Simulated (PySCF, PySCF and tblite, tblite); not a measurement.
# C₅H₈O₃S₂: conformers and averaged spectra, part 2 of 2

PySCF and tblite. Atoms count from 0. The steps go on from the part before.

### 7 The ensemble: properties at WP04/6-31G*

What the job is given:

```
{"job": {"study": "conf", "smiles": "CS(=O)(=O)O[C@H]1CC=CS1", "search": {"seed": 2364, "n_embed": 150, "ff_keep": 22, "window": 3.0, "nmax": 10, "temps": [250, 273.15, 298.15, 323.15, 373.15], "t_ref": 298.15, "order": 0.0005}, "level": {"nmr": {"xc": "WP04", "basis": "6-31G*"}, "sp": {"xc": "B3LYP", "basis": "def2-SVP"}}, "kind": "conf"}, "charge": 0, "multiplicity": 1}
C     -3.054062    -0.244847     0.609468
S     -1.738357     0.404397    -0.417030
O     -1.896757     0.005872    -1.780110
O     -1.544289     1.795160    -0.152079
O     -0.516971    -0.439490     0.220438
C      0.598567    -0.604655    -0.631854
C      1.452400     0.664710    -0.701720
C      2.577278     0.500253     0.273306
C      2.761528    -0.729694     0.727264
S      1.621645    -1.913711     0.112157
H     -2.743882    -0.113367     1.636246
H     -3.172818    -1.289420     0.359906
H     -3.955302     0.315299     0.399168
H      0.234259    -0.932341    -1.609770
H      1.847716     0.800671    -1.712388
H      0.820867     1.522298    -0.462041
H      3.184370     1.343551     0.551432
H      3.515050    -1.078370     1.406530
```

The program printed:

```text
conformer  sym    E(xTB)   E(DFT)   G(298.15 K)  weight  dipole/D
    1     C1      0.000    2.585    2.831   0.0083    1.901
    2     C1      0.903    0.000    0.000   0.9917    2.007

mean shielding (ppm) by class
class atoms           250 K   273.15 K   298.15 K   323.15 K   373.15 K
  0 C  0            146.103    146.101    146.097    146.093    146.084
  1 S  1            228.795    228.797    228.799    228.802     228.81
  2 O  2            137.303    137.244    137.161    137.059    136.804
  3 O  3            117.359    117.363    117.368    117.374    117.391
  4 O  4            128.067    128.038    127.999    127.951    127.829
  5 C  5            100.731    100.722     100.71    100.695    100.658
  6 C  6            141.258    141.261    141.266    141.272    141.287
  7 C  7             75.216     75.218      75.22     75.224     75.233
  8 C  8             66.677     66.673     66.668     66.663     66.648
  9 S  9            366.854    366.824    366.783    366.732    366.604
 10 H  10,11,12      30.278     30.278     30.278     30.278     30.278
 11 H  13            26.466     26.466     26.467     26.468      26.47
 12 H  14            29.854     29.854     29.853     29.853     29.852
 13 H  15            28.954     28.954     28.953     28.953     28.951
 14 H  16            27.393     27.394     27.394     27.394     27.395
 15 H  17             27.02      27.02      27.02     27.019     27.019
```

Wall time 80 s (1 thread of Arm Neoverse V2, shared host). This counts the runs that the step sums up.

The search (ETKDG and KDG, MMFF94s, GFN2-xTB) embedded 150 structures, kept 3 distinct ones after the force field and 2 after xTB; 2 were carried on (window 3.0 kcal/mol at the search's own energies). Energies: B3LYP/def2-SVP with D3(BJ).

The conformers at 298 K:

```csv
no.,group,mirror pair,ΔE xTB,ΔE DFT,ΔG,weight (%),μ (D),O2–S1–O4–C5 (°),S1–O4–C5–S9 (°),"A, B, C (GHz)"
1,C1,no,0.00,2.58,2.83,0.8,1.90,95,76,"1.93, 0.84, 0.77"
2,C1,no,0.90,0.00,0.00,99.2,2.01,41,-166,"2.20, 0.65, 0.59"
```

Energies in kcal/mol. ΔG holds xTB vibrations and rotation, symmetry numbers and mirror pairs.

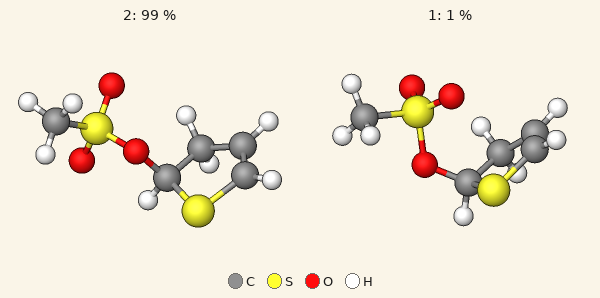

Conformers, most populated first.

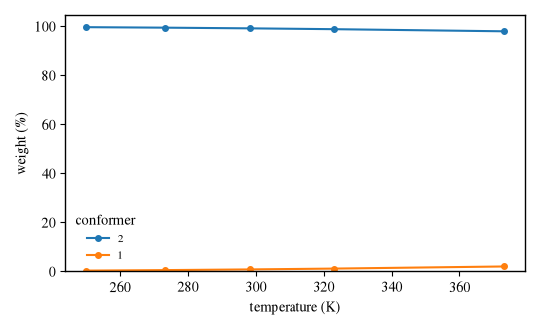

Weights against temperature.

Other ways of weighting, at the same temperature:

```csv
scheme,2,1,mean μ (D)
DFT free energy,99,1,2.01
"DFT energy, symmetry counted",99,1,2.01
DFT energy alone,99,1,2.01
"xTB energy, symmetry counted",18,82,1.92
xTB free energy,25,75,1.93
lowest conformer only,100,0,2.01
equal weights,50,50,1.95
conformers found from three starts alone,100,0,2.01
```

Shifts against references run at the same level (1H TMS 32.67, 13C TMS 186.1, 17O H2O 314.5 ppm of shielding), by class of atoms, at 298 K:

| atoms | environment | no. 2 | no. 1 | average |
| --- | --- | --- | --- | --- |
| C8 | alkene CH | 119.4 | 121.1 | 119.4 |
| C7 | alkene CH | 110.9 | 109.9 | 110.9 |
| C5 | sp3 CH bonded to O and S | 85.3 | 89.7 | 85.4 |
| C6 | allylic sp3 CH2 | 44.8 | 43.1 | 44.8 |
| C0 | methyl carbon bonded to S | 40.0 | 41.1 | 40.0 |
| H13 | hydrogen on an sp3 CH bonded to O and S | 6.20 | 5.92 | 6.20 |
| H17 | hydrogen on an alkene CH | 5.65 | 5.70 | 5.65 |
| H16 | hydrogen on an alkene CH | 5.28 | 5.21 | 5.27 |
| H15 | hydrogen on an allylic sp3 CH2 | 3.71 | 3.89 | 3.72 |
| H14 | hydrogen on an allylic sp3 CH2 | 2.81 | 2.95 | 2.82 |
| H10, H11, H12 | hydrogen on a methyl carbon bonded to S | 2.39 | 2.36 | 2.39 |
| S1 | sulfonyl sulfur | 229 (σ) | 230 (σ) | 229 (σ) |
| S9 | sulfide sulfur | 367 (σ) | 352 (σ) | 367 (σ) |
| O3 | S=O oxygen | 197.1 | 195.2 | 197.1 |
| O4 | oxygen bonded to C, S | 186.3 | 200.4 | 186.5 |
| O2 | S=O oxygen | 177.1 | 206.7 | 177.3 |

Effective distances for nuclear Overhauser effects, ⟨r⁻⁶⟩^(−1/6) over all pairs of two classes (Å): H14···H15 1.77; H13···H14 2.37; H15···H16 2.58; H16···H17 2.59; H14···H16 2.68; H13···H15 2.77.

### 8 Shieldings, conformer 1: B97-2/def2-SVP

What the job is given:

```
{"job": {"xc": "B97-2", "basis": "def2-SVP", "kind": "nmr", "pop": false}, "charge": 0, "multiplicity": 1}
C      2.919857     0.582803     0.024718
S      1.283723     0.216865     0.659949
O      1.383971    -0.521631     1.879258
O      0.466502     1.385026     0.659713
O      0.833473    -0.800862    -0.524129
C     -0.524030    -0.933428    -0.863808
C     -1.454819    -1.053316     0.349283
C     -2.267411     0.200455     0.443687
C     -2.166490     1.036392    -0.575966
S     -1.083425     0.511643    -1.845259
H      3.413393    -0.362141    -0.151841
H      3.445628     1.163886     0.770688
H      2.793573     1.143781    -0.890574
H     -0.558879    -1.806846    -1.521435
H     -2.110488    -1.922304     0.241124
H     -0.844623    -1.193238     1.244245
H     -2.879532     0.379980     1.309540
H     -2.659182     1.979252    -0.709554
```

The program printed:

```text
coarse grid: 16896 points
cycle   1  E = -1216.2061434776  dE =  2.353e+00  |g| = 1.214e+00  |ddm| = 4.913e+00
cycle   2  E = -1215.6022527469  dE =  6.039e-01  |g| = 2.149e+00  |ddm| = 3.138e+00
cycle   3  E = -1216.4759052347  dE = -8.737e-01  |g| = 2.859e-01  |ddm| = 2.238e+00
cycle   4  E = -1216.4909662764  dE = -1.506e-02  |g| = 1.086e-01  |ddm| = 3.527e-01
cycle   5  E = -1216.4929425436  dE = -1.976e-03  |g| = 3.155e-02  |ddm| = 1.062e-01
cycle   6  E = -1216.4931691841  dE = -2.266e-04  |g| = 6.847e-03  |ddm| = 3.641e-02
cycle   7  E = -1216.4931788865  dE = -9.702e-06  |g| = 2.903e-03  |ddm| = 1.011e-02
final grid: 156136 points
cycle   8  E = -1216.6440790669  dE = -3.876e-05  |g| = 9.040e-03  |ddm| = 4.194e-02
cycle   9  E = -1216.6440463761  dE =  3.269e-05  |g| = 1.535e-02  |ddm| = 2.373e-02
cycle  10  E = -1216.6440950937  dE = -4.872e-05  |g| = 1.876e-03  |ddm| = 1.578e-02
cycle  11  E = -1216.6440957920  dE = -6.983e-07  |g| = 4.312e-04  |ddm| = 2.102e-03
cycle  12  E = -1216.6440958274  dE = -3.538e-08  |g| = 1.201e-04  |ddm| = 5.040e-04
cycle  13  E = -1216.6440958301  dE = -2.730e-09  |g| = 4.329e-05  |ddm| = 1.545e-04
cycle  14  E = -1216.6440958305  dE = -4.000e-10  |g| = 1.290e-05  |ddm| = 5.363e-05
converged SCF energy = -1216.6440958305

GIAO shielding tensors (ppm)
atom      isotropic    diamagn.    paramagn.     s11        s22        s33       span
  0 C      153.114     248.858     -95.745    127.784    133.810    197.747     69.964
  1 S      267.332    1055.275    -787.944    134.290    232.499    435.207    300.917
  2 O      103.657     396.397    -292.740     65.775    111.347    133.850     68.075
  3 O      114.930     400.335    -285.405     81.979    109.057    153.753     71.775
  4 O      126.254     405.878    -279.624     54.179    133.594    190.988    136.809
  5 C      109.184     248.936    -139.752     70.418    117.093    140.043     69.625
  6 C      153.786     252.919     -99.133    130.075    157.643    173.640     43.565
  7 C       81.042     249.289    -168.248     -3.499     97.591    149.033    152.532
  8 C       69.793     254.713    -184.920    -17.843     84.973    142.250    160.093
  9 S      431.807    1057.764    -625.957    272.823    377.039    645.558    372.735
 10 H       29.253      28.793       0.459     25.842     27.351     34.565      8.722
 11 H       29.397      26.687       2.711     26.277     26.887     35.029      8.753
 12 H       29.383      30.005      -0.621     25.453     28.514     34.183      8.730
 13 H       26.036      31.418      -5.382     21.930     25.412     30.766      8.837
 14 H       28.959      28.927       0.032     24.027     26.971     35.878     11.851
 15 H       28.050      34.010      -5.960     22.668     29.266     32.214      9.545
 16 H       26.708      30.246      -3.538     24.460     25.765     29.900      5.440
 17 H       26.121      30.749      -4.629     24.364     25.510     28.488      4.124
```

It took 26 s on 1 thread of Arm Neoverse V2, shared host; peak memory 0.86 GiB.

Key values: HOMO -5.79 eV, LUMO 0.45 eV; dipole 1.83 D.

### 9 Single-point energy, conformer 1: BLYP/def2-SVP

Changed since step 8:

```diff
@@ -1,2 +1,2 @@
-{"job": {"xc": "B97-2", "basis": "def2-SVP", "kind": "nmr", "pop": false}, "charge": 0, "multiplicity": 1}
+{"job": {"xc": "BLYP", "basis": "def2-SVP", "kind": "sp"}, "charge": 0, "multiplicity": 1}
 C      2.919857     0.582803     0.024718
```

The program printed:

```text
coarse grid: 16896 points
cycle   1  E = -1215.9553505376  dE =  2.208e+00  |g| = 1.463e+00  |ddm| = 5.053e+00
cycle   2  E = -1214.1660500891  dE =  1.789e+00  |g| = 3.309e+00  |ddm| = 4.922e+00
cycle   3  E = -1216.2938528273  dE = -2.128e+00  |g| = 5.966e-01  |ddm| = 4.038e+00
cycle   4  E = -1216.3596331733  dE = -6.578e-02  |g| = 2.725e-01  |ddm| = 8.339e-01
cycle   5  E = -1216.3712192730  dE = -1.159e-02  |g| = 1.016e-01  |ddm| = 2.893e-01
cycle   6  E = -1216.3735248917  dE = -2.306e-03  |g| = 2.347e-02  |ddm| = 1.165e-01
cycle   7  E = -1216.3736378680  dE = -1.130e-04  |g| = 1.009e-02  |ddm| = 3.476e-02
cycle   8  E = -1216.3736570572  dE = -1.919e-05  |g| = 4.249e-03  |ddm| = 1.339e-02
cycle   9  E = -1216.3736608054  dE = -3.748e-06  |g| = 1.154e-03  |ddm| = 5.590e-03
final grid: 156136 points
cycle  10  E = -1216.5783327048  dE = -6.187e-05  |g| = 1.047e-02  |ddm| = 5.115e-02
cycle  11  E = -1216.5782715345  dE =  6.117e-05  |g| = 1.947e-02  |ddm| = 2.734e-02
cycle  12  E = -1216.5783573836  dE = -8.585e-05  |g| = 2.425e-03  |ddm| = 1.954e-02
cycle  13  E = -1216.5783584878  dE = -1.104e-06  |g| = 7.800e-04  |ddm| = 2.908e-03
cycle  14  E = -1216.5783585970  dE = -1.092e-07  |g| = 3.168e-04  |ddm| = 1.150e-03
cycle  15  E = -1216.5783586170  dE = -2.001e-08  |g| = 7.484e-05  |ddm| = 3.691e-04
cycle  16  E = -1216.5783586180  dE = -1.001e-09  |g| = 3.402e-05  |ddm| = 1.076e-04
cycle  17  E = -1216.5783586182  dE = -2.224e-10  |g| = 1.145e-05  |ddm| = 3.952e-05
converged SCF energy = -1216.5783586182
```

Wall time 29 s (1 thread of Arm Neoverse V2, shared host); peak memory 0.49 GiB.

Key values: HOMO -4.64 eV, LUMO -0.23 eV; dipole 1.85 D.

### 10 Shieldings, conformer 2: B97-2/def2-SVP

What the job is given:

```
{"job": {"xc": "B97-2", "basis": "def2-SVP", "kind": "nmr", "pop": false}, "charge": 0, "multiplicity": 1}
C     -3.054062    -0.244847     0.609468
S     -1.738357     0.404397    -0.417030
O     -1.896757     0.005872    -1.780110
O     -1.544289     1.795160    -0.152079
O     -0.516971    -0.439490     0.220438
C      0.598567    -0.604655    -0.631854
C      1.452400     0.664710    -0.701720
C      2.577278     0.500253     0.273306
C      2.761528    -0.729694     0.727264
S      1.621645    -1.913711     0.112157
H     -2.743882    -0.113367     1.636246
H     -3.172818    -1.289420     0.359906
H     -3.955302     0.315299     0.399168
H      0.234259    -0.932341    -1.609770
H      1.847716     0.800671    -1.712388
H      0.820867     1.522298    -0.462041
H      3.184370     1.343551     0.551432
H      3.515050    -1.078370     1.406530
```

The program printed:

```text
coarse grid: 16896 points
cycle   1  E = -1216.2168541596  dE =  2.339e+00  |g| = 1.213e+00  |ddm| = 4.878e+00
cycle   2  E = -1215.6454814111  dE =  5.714e-01  |g| = 2.112e+00  |ddm| = 3.048e+00
cycle   3  E = -1216.4857364298  dE = -8.403e-01  |g| = 2.699e-01  |ddm| = 2.152e+00
cycle   4  E = -1216.4991395581  dE = -1.340e-02  |g| = 1.058e-01  |ddm| = 3.499e-01
cycle   5  E = -1216.5010523606  dE = -1.913e-03  |g| = 2.859e-02  |ddm| = 1.034e-01
cycle   6  E = -1216.5012363553  dE = -1.840e-04  |g| = 5.471e-03  |ddm| = 3.102e-02
cycle   7  E = -1216.5012430760  dE = -6.721e-06  |g| = 1.830e-03  |ddm| = 8.144e-03
final grid: 156136 points
cycle   8  E = -1216.6514593424  dE = -4.355e-05  |g| = 8.080e-03  |ddm| = 3.663e-02
cycle   9  E = -1216.6514438168  dE =  1.553e-05  |g| = 1.201e-02  |ddm| = 1.817e-02
cycle  10  E = -1216.6514717386  dE = -2.792e-05  |g| = 1.298e-03  |ddm| = 1.136e-02
cycle  11  E = -1216.6514720518  dE = -3.132e-07  |g| = 4.163e-04  |ddm| = 1.551e-03
cycle  12  E = -1216.6514720836  dE = -3.183e-08  |g| = 1.268e-04  |ddm| = 5.030e-04
cycle  13  E = -1216.6514720869  dE = -3.246e-09  |g| = 2.273e-05  |ddm| = 1.428e-04
cycle  14  E = -1216.6514720870  dE = -1.151e-10  |g| = 9.558e-06  |ddm| = 3.589e-05
converged SCF energy = -1216.6514720870

GIAO shielding tensors (ppm)
atom      isotropic    diamagn.    paramagn.     s11        s22        s33       span
  0 C      154.339     249.238     -94.899    128.955    135.510    198.552     69.597
  1 S      270.101    1054.940    -784.839    134.602    241.516    434.186    299.584
  2 O      134.898     396.133    -261.235    101.867    121.463    181.364     79.498
  3 O      112.946     397.133    -284.188     74.945    119.784    144.108     69.162
  4 O      140.240     406.774    -266.533     32.521    112.648    275.552    243.031
  5 C      112.786     247.352    -134.566     76.280    121.442    140.636     64.356
  6 C      151.481     250.649     -99.168    128.424    152.379    173.639     45.216
  7 C       80.356     250.219    -169.863     -3.591     95.389    149.270    152.860
  8 C       71.535     255.804    -184.269    -14.419     87.968    141.056    155.475
  9 S      446.244    1057.132    -610.888    319.594    355.865    663.272    343.678
 10 H       29.167      30.734      -1.567     25.638     27.901     33.960      8.322
 11 H       29.481      29.379       0.102     25.830     27.833     34.779      8.948
 12 H       29.296      25.783       3.513     26.139     26.799     34.950      8.811
 13 H       25.922      33.608      -7.686     21.722     27.147     28.897      7.176
 14 H       29.207      29.799      -0.592     24.296     27.810     35.516     11.219
 15 H       28.251      34.110      -5.859     21.624     29.755     33.373     11.749
 16 H       26.579      29.805      -3.226     24.044     26.009     29.685      5.641
 17 H       26.105      30.316      -4.211     23.939     25.708     28.668      4.729
```

Wall time 25 s (1 thread of Arm Neoverse V2, shared host); peak memory 0.91 GiB.

In short: HOMO -6.04 eV, LUMO 0.13 eV; dipole 1.95 D.

### 11 Single-point energy, conformer 2: BLYP/def2-SVP

Changed since step 10:

```diff
@@ -1,2 +1,2 @@
-{"job": {"xc": "B97-2", "basis": "def2-SVP", "kind": "nmr", "pop": false}, "charge": 0, "multiplicity": 1}
+{"job": {"xc": "BLYP", "basis": "def2-SVP", "kind": "sp"}, "charge": 0, "multiplicity": 1}
 C     -3.054062    -0.244847     0.609468
```

The program printed:

```text
coarse grid: 16896 points
cycle   1  E = -1215.9667710239  dE =  2.194e+00  |g| = 1.461e+00  |ddm| = 5.023e+00
cycle   2  E = -1214.2708285058  dE =  1.696e+00  |g| = 3.245e+00  |ddm| = 4.788e+00
cycle   3  E = -1216.3081792432  dE = -2.037e+00  |g| = 5.721e-01  |ddm| = 3.869e+00
cycle   4  E = -1216.3688501355  dE = -6.067e-02  |g| = 2.626e-01  |ddm| = 8.238e-01
cycle   5  E = -1216.3798095028  dE = -1.096e-02  |g| = 9.474e-02  |ddm| = 2.770e-01
cycle   6  E = -1216.3817706456  dE = -1.961e-03  |g| = 2.327e-02  |ddm| = 1.042e-01
cycle   7  E = -1216.3818776627  dE = -1.070e-04  |g| = 1.094e-02  |ddm| = 3.692e-02
cycle   8  E = -1216.3819018559  dE = -2.419e-05  |g| = 3.832e-03  |ddm| = 1.388e-02
cycle   9  E = -1216.3819050263  dE = -3.170e-06  |g| = 8.919e-04  |ddm| = 4.815e-03
final grid: 156136 points
cycle  10  E = -1216.5856822408  dE = -5.862e-05  |g| = 9.849e-03  |ddm| = 4.106e-02
cycle  11  E = -1216.5856241784  dE =  5.806e-05  |g| = 1.860e-02  |ddm| = 2.687e-02
cycle  12  E = -1216.5857036329  dE = -7.945e-05  |g| = 2.486e-03  |ddm| = 2.012e-02
cycle  13  E = -1216.5857050166  dE = -1.384e-06  |g| = 7.286e-04  |ddm| = 3.353e-03
cycle  14  E = -1216.5857051276  dE = -1.111e-07  |g| = 2.807e-04  |ddm| = 9.858e-04
cycle  15  E = -1216.5857051449  dE = -1.724e-08  |g| = 7.348e-05  |ddm| = 3.406e-04
cycle  16  E = -1216.5857051459  dE = -1.068e-09  |g| = 3.470e-05  |ddm| = 1.257e-04
cycle  17  E = -1216.5857051462  dE = -2.342e-10  |g| = 9.939e-06  |ddm| = 4.129e-05
converged SCF energy = -1216.5857051462
```

Run time: 27 s. Hardware: 1 thread of Arm Neoverse V2, shared host; peak memory 0.48 GiB.

In short: HOMO -4.89 eV, LUMO -0.54 eV; dipole 1.91 D.

### 12 Averages: properties at B97-2/def2-SVP

Changed since step 7:

```diff
@@ -1,2 +1,2 @@
-{"job": {"study": "conf", "smiles": "CS(=O)(=O)O[C@H]1CC=CS1", "search": {"seed": 2364, "n_embed": 150, "ff_keep": 22, "window": 3.0, "nmax": 10, "temps": [250, 273.15, 298.15, 323.15, 373.15], "t_ref": 298.15, "order": 0.0005}, "level": {"nmr": {"xc": "WP04", "basis": "6-31G*"}, "sp": {"xc": "B3LYP", "basis": "def2-SVP"}}, "kind": "conf"}, "charge": 0, "multiplicity": 1}
+{"job": {"study": "conf", "smiles": "CS(=O)(=O)O[C@H]1CC=CS1", "search": {"seed": 2364, "n_embed": 150, "ff_keep": 22, "window": 3.0, "nmax": 10, "temps": [250, 273.15, 298.15, 323.15, 373.15], "t_ref": 298.15, "order": 0.0005}, "level": {"nmr": {"xc": "B97-2", "basis": "def2-SVP"}, "sp": {"xc": "BLYP", "basis": "def2-SVP"}, "change": "B97-2/def2-SVP; energies BLYP/def2-SVP", "top": 4}, "kind": "conf"}, "charge": 0, "multiplicity": 1}
 C     -3.054062    -0.244847     0.609468
```

The program printed:

```text
conformer  sym    E(xTB)   E(DFT)   G(298.15 K)  weight  dipole/D
    1     C1      0.000    2.114    2.360   0.0183    1.848
    2     C1      0.903    0.000    0.000   0.9817    1.906

mean shielding (ppm) by class
class atoms           250 K   273.15 K   298.15 K   323.15 K   373.15 K
  0 C  0            154.328    154.323    154.316    154.309    154.292
  1 S  1            270.076    270.065    270.051    270.034    269.997
  2 O  2            134.614    134.488    134.327    134.142    133.717
  3 O  3            112.964    112.972    112.982    112.994    113.021
  4 O  4            140.113    140.057    139.985    139.902    139.712
  5 C  5            112.753    112.739     112.72    112.699     112.65
  6 C  6            151.502    151.511    151.523    151.536    151.568
  7 C  7             80.362     80.365     80.368     80.372     80.382
  8 C  8             71.519     71.512     71.503     71.493     71.469
  9 S  9            446.112    446.054     445.98    445.895    445.698
 10 H  10,11,12      29.315     29.315     29.315     29.315     29.316
 11 H  13            25.923     25.923     25.924     25.925     25.926
 12 H  14            29.205     29.204     29.203     29.201     29.198
 13 H  15            28.249     28.248     28.247     28.246     28.243
 14 H  16             26.58     26.581     26.582     26.582     26.584
 15 H  17            26.105     26.105     26.105     26.106     26.106
```

It took 1.8 min on 1 thread of Arm Neoverse V2, shared host. This counts the runs that the step sums up.

Against the first level, at 298 K (shieldings, ppm; largest changes first):

```
atoms  WP04/6-31G*  B97-2/def2-SVP  change
   S9          367             446     +79
   S1          229             270     +41
   C5        100.7           112.7   +12.0
   O4        128.0           140.0   +12.0
   C6        141.3           151.5   +10.3
   C0        146.1           154.3    +8.2
   C7         75.2            80.4    +5.1
   C8         66.7            71.5    +4.8
   O3        117.4           113.0    -4.4
   O2        137.2           134.3    -2.8
```

Weights: from B3LYP/def2-SVP energies 1: 1 %, 2: 99 %; from BLYP/def2-SVP energies 1: 2 %, 2: 98 % (with a dispersion term where the level has one and the same thermal terms, so they don't follow from the SCF energies alone). Times: 80 s and 1.8 min.

### 13 Outcome

What follows sums up all 2 parts.

| quantity | value |
| --- | --- |
| conformers | 2; the first in weight is no. 2 (C1), 99 % at 298 K |
| root-mean-square dipole | 2.01 D |
| averaged 13C shifts (WP04/6-31G*) | 119.4, 110.9, 85.4, 44.8, 40.0 ppm |
| averaged 1H shifts (WP04/6-31G*) | 6.20, 5.65, 5.27, 3.72, 2.82, 2.39 ppm |

**Reading.** Conformer 2 leads with 99 % at 298 K, and its share goes from 100 % at 250 K to 98 % at 373 K. xTB puts no. 1 lowest, DFT no. 2. Between WP04/6-31G* and B97-2/def2-SVP, S9 changes most, by 79 ppm of raw shielding; the energies behind both averages, dispersion terms included where typed, rank the same conformer first.
